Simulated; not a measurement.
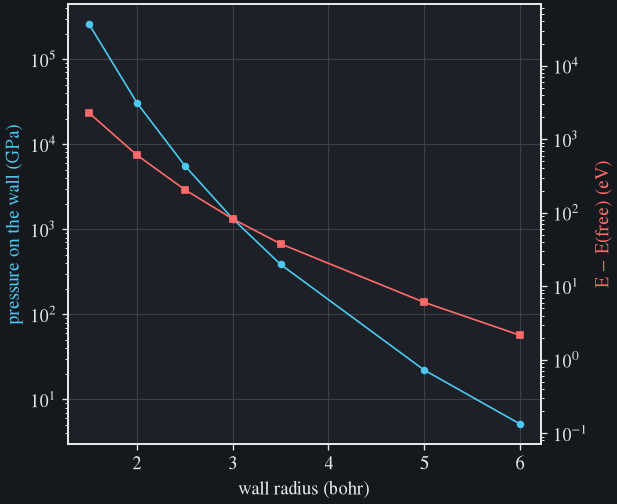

System: a free No atom, configuration [Rn] 5f14 7s2. It is put inside a hard spherical wall of varying radius. All numbers are computed, not measured: scalar-relativistic Kohn-Sham, r2SCAN, spin-polarised, spherical densities, finite nucleus (the in-house radial solver). The plot shows the pressure on the wall (left axis) and the energy above the free species (right axis).

> How do pressure and energy grow as the wall closes in?

The pressure grows from 5.2 GPa at 6 bohr through 1300 GPa at 3 bohr to 260000 GPa at 1.5 bohr, and the energy above the free species from 2.16 eV through 82.5 eV to 2270 eV. The pressure is −dE/dV with V = 4πR³/3.

Time and hardware: 10 timed runs behind this took 0.38 to 0.48 s of wall time each (median 0.41 s), on one thread (processor not recorded).
